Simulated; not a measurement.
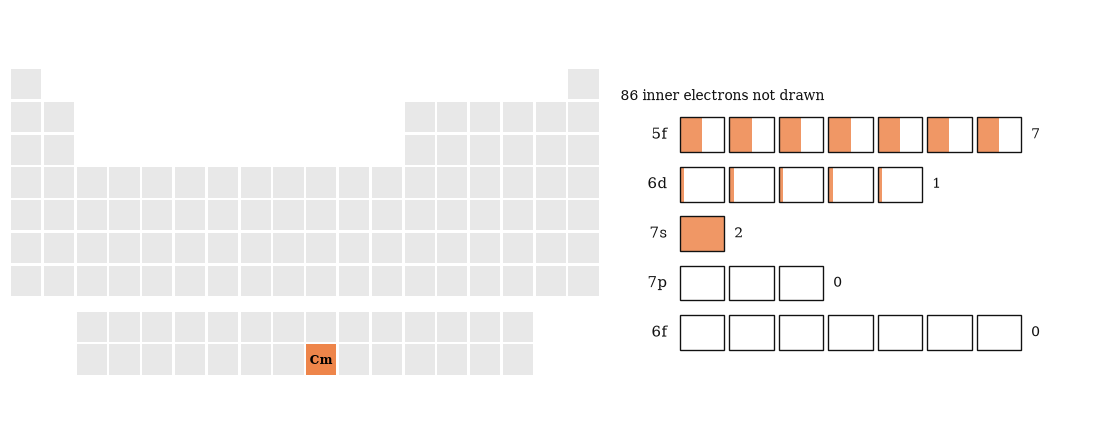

Left, the place of curium in the periodic table; right, the outer shells as the input fills them: a box for each of the 2l + 1 orbitals, shaded by the share of the shell that is filled, with the electron count at the right.

Cm: atomic calculation

- system: atomic curium (Cm) in the configuration [Rn] 5f7 6d1 7s2 (5f5/2: 6, 5f7/2: 1, 6d3/2: 1).
- method: Dirac Kohn-Sham, PBE, spin-unpolarised, spherical densities, finite nucleus (the in-house radial solver)

## Input
```
Z 96
configuration [Rn] 5f7 6d1 7s2 7p0 6f0
relativity Dirac
functional pbe,pbe
spin unpolarised
j_filling energy
nucleus finite rms 5.8153 fm
c 137.035999084
```

Energies in input and log are in hartree, lengths in bohr (the nuclear radius in fm).

## Log
```
1s1/2   1   2.0000       -4717.17340281
2s1/2   1   2.0000        -895.63460187
2p1/2   1   2.0000        -866.02878750
2p3/2   1   4.0000        -691.87284350
3s1/2   1   2.0000        -229.24763589
3p1/2   1   2.0000        -215.49496060
3p3/2   1   4.0000        -174.92095629
3d3/2   1   4.0000        -153.04675958
3d5/2   1   6.0000        -145.01779881
4s1/2   1   2.0000         -59.92383063
4p1/2   1   2.0000         -53.59260017
4p3/2   1   4.0000         -42.78770467
4d3/2   1   4.0000         -32.69918689
4d5/2   1   6.0000         -30.74103971
4f5/2   1   6.0000         -17.45869723
4f7/2   1   8.0000         -16.93003281
5s1/2   1   2.0000         -13.62235729
5p1/2   1   2.0000         -11.07541024
5p3/2   1   4.0000          -8.38728214
5d3/2   1   4.0000          -4.64021931
5d5/2   1   6.0000          -4.23874334
5f5/2   1   6.0000          -0.25427169
5f7/2   1   1.0000          -0.20357331
6s1/2   1   2.0000          -2.02593908
6p1/2   1   2.0000          -1.27300992
6p3/2   1   4.0000          -0.84004561
6d3/2   1   1.0000          -0.08234632
6d5/2   1   0.0000          -0.06202134
7s1/2   1   2.0000          -0.16305085
7p1/2   1   0.0000          -0.05793306
7p3/2   1   0.0000          -0.03465828
6f5/2   1   0.0000           0.00026534
6f7/2   1   0.0000           0.00026534
Etot -31339.511105874215
Ekin 39260.46179892275
Encl -81692.22867553598
Eh 11610.393596431528
Exc -518.1378256925096
err 1.6175393049511997e-09
it 15
```

## Orbitals

| orbital | occupation | energy (eV) | ⟨r⟩ (bohr) | outer maximum (bohr) |
| --- | --- | --- | --- | --- |
| 1s | 2 | −128360.8 | 0.01281 | 0.00751 |
| 2s | 2 | −24371.5 | 0.05290 | 0.0455 |
| 2p1/2 | 2 | −23565.8 | 0.04254 | 0.0320 |
| 2p3/2 | 4 | −18826.8 | 0.05333 | 0.0415 |
| 3s | 2 | −6238.1 | 0.1380 | 0.129 |
| 3p1/2 | 2 | −5863.9 | 0.1292 | 0.119 |
| 3p3/2 | 4 | −4759.8 | 0.1486 | 0.137 |
| 3d3/2 | 4 | −4164.6 | 0.1278 | 0.105 |
| 3d5/2 | 6 | −3946.1 | 0.1334 | 0.110 |
| 4s | 2 | −1630.6 | 0.2987 | 0.286 |
| 4p1/2 | 2 | −1458.3 | 0.2961 | 0.281 |
| 4p3/2 | 4 | −1164.3 | 0.3337 | 0.317 |
| 4d3/2 | 4 | −889.790 | 0.3287 | 0.304 |
| 4d5/2 | 6 | −836.506 | 0.3397 | 0.314 |
| 4f5/2 | 6 | −475.075 | 0.3250 | 0.264 |
| 4f7/2 | 8 | −460.690 | 0.3303 | 0.269 |
| 5s | 2 | −370.683 | 0.6143 | 0.587 |
| 5p1/2 | 2 | −301.377 | 0.6354 | 0.601 |
| 5p3/2 | 4 | −228.230 | 0.7150 | 0.673 |
| 5d3/2 | 4 | −126.267 | 0.7899 | 0.719 |
| 5d5/2 | 6 | −115.342 | 0.8176 | 0.742 |
| 6s | 2 | −55.129 | 1.350 | 1.24 |
| 6p1/2 | 2 | −34.640 | 1.505 | 1.34 |
| 6p3/2 | 4 | −22.859 | 1.763 | 1.54 |
| 5f5/2 | 6 | −6.919 | 1.222 | 0.911 |
| 5f7/2 | 1 | −5.540 | 1.265 | 0.930 |
| 7s | 2 | −4.437 | 3.856 | 3.27 |
| 6d3/2 | 1 | −2.241 | 3.086 | 2.19 |
| 6d5/2 | 0 | −1.688 | 3.384 | 2.34 |
| 7p1/2 | 0 | −1.576 | 5.224 | 4.22 |
| 7p3/2 | 0 | −0.943 | 6.330 | 5.07 |

## Slater integrals of the outer shells (hartree)

```tsv
integral	value
F0(6d3/2,6d3/2)	0.2970
F2(6d3/2,6d3/2)	0.1478
F4(6d3/2,6d3/2)	0.0953
F0(6d3/2,7s1/2)	0.2561
G2(6d3/2,7s1/2)	0.1011
F0(6d3/2,5f7/2)	0.3828
F2(6d3/2,5f7/2)	0.1163
F4(6d3/2,5f7/2)	0.0608
G1(6d3/2,5f7/2)	0.0731
G3(6d3/2,5f7/2)	0.0516
G5(6d3/2,5f7/2)	0.0380
F0(6d3/2,5f5/2)	0.3846
F2(6d3/2,5f5/2)	0.1134
F4(6d3/2,5f5/2)	0.0584
```

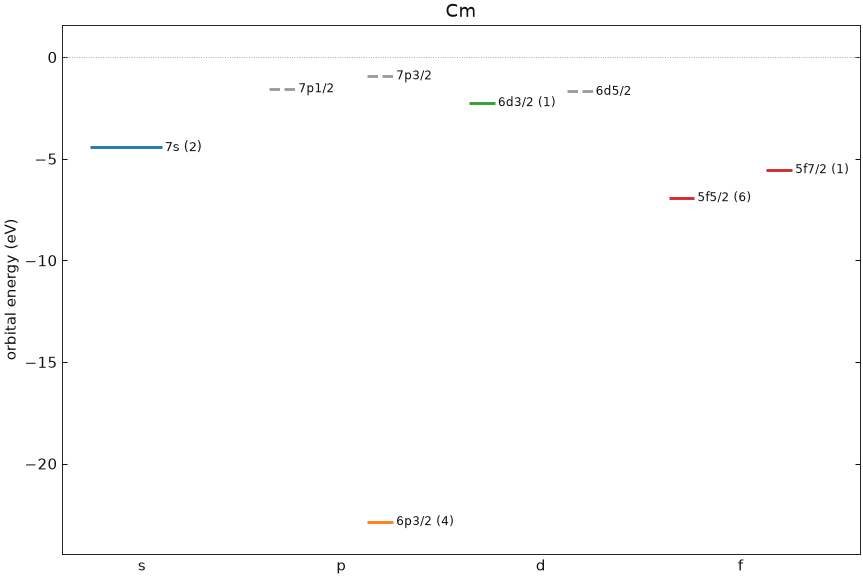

The outer levels are drawn (occupations in brackets, the lower j at the left of each column, empty levels dashed). The highest occupied level is 6d3/2 at −2.24 eV. The highest 4 occupied levels, from the top down, are 6d3/2 (−2.24 eV), 7s (−4.44 eV), 5f7/2 (−5.54 eV), 5f5/2 (−6.92 eV). The lowest empty level drawn is 6d5/2 at −1.69 eV. Spin-orbit splittings: 7p 0.633 eV, 6d 0.553 eV, 5f 1.38 eV. The open 5f shell lies under a filled one.

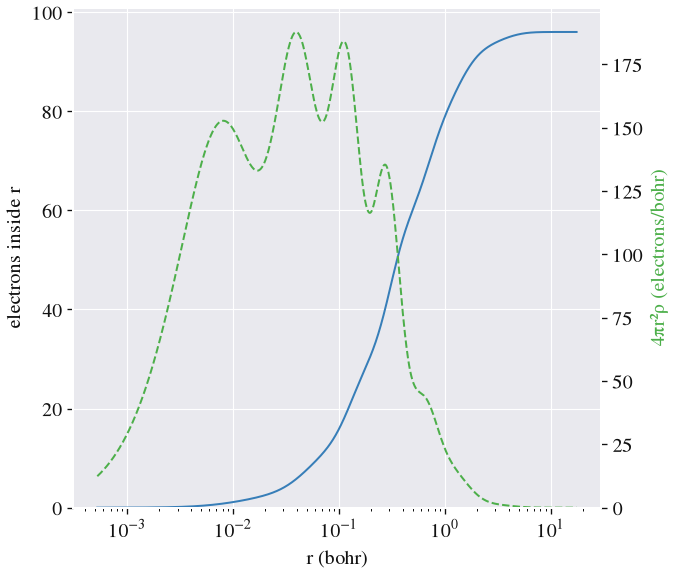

The number of electrons inside radius r (solid) and the radial density 4πr²ρ (dashed). The count levels off at 96 electrons. Half of them lie within 0.335 bohr, 90 % within 1.45 bohr and 99 % within 4.12 bohr. The radial density has minima at 0.0170, 0.0697 and 0.195 bohr, where the count stands at 2.1, 10.8 and 30.2; these part the shells that the density resolves.

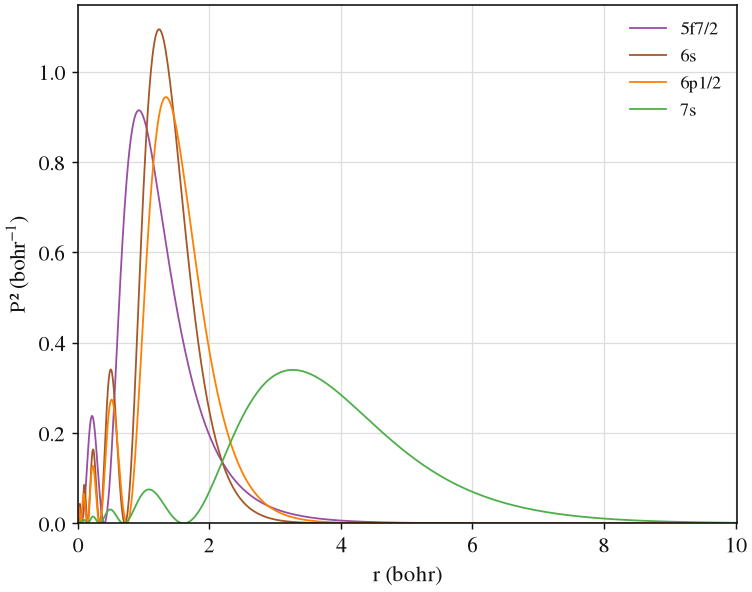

The radial probability densities P² (large components) of 6s, 7s, 5f7/2 and 6p1/2. 5f7/2: outer maximum at 0.930 bohr, ⟨r⟩ = 1.27 bohr, 1 node, eigenvalue −5.54 eV; 6s: outer maximum at 1.24 bohr, ⟨r⟩ = 1.35 bohr, 5 nodes, eigenvalue −55.1 eV; 6p1/2: outer maximum at 1.34 bohr, ⟨r⟩ = 1.50 bohr, 4 nodes, eigenvalue −34.6 eV; 7s: outer maximum at 3.27 bohr, ⟨r⟩ = 3.86 bohr, 6 nodes, eigenvalue −4.44 eV. The innermost lobes are too small to be seen at this scale.

## Key numbers

- outcome: converged
- total energy: −31339.5111 hartree
- kinetic energy: 39260.4618 hartree
- electron–nucleus energy: −81692.2287 hartree
- Hartree energy: 11610.3936 hartree
- exchange–correlation energy: −518.137826 hartree
- radius at density 0.001 e/bohr³: 5.21 bohr
- SCF iterations: 15
- hardware: 1 CPU thread, shared host

The run behind this took 0.25 s of wall time on one thread (processor not recorded).
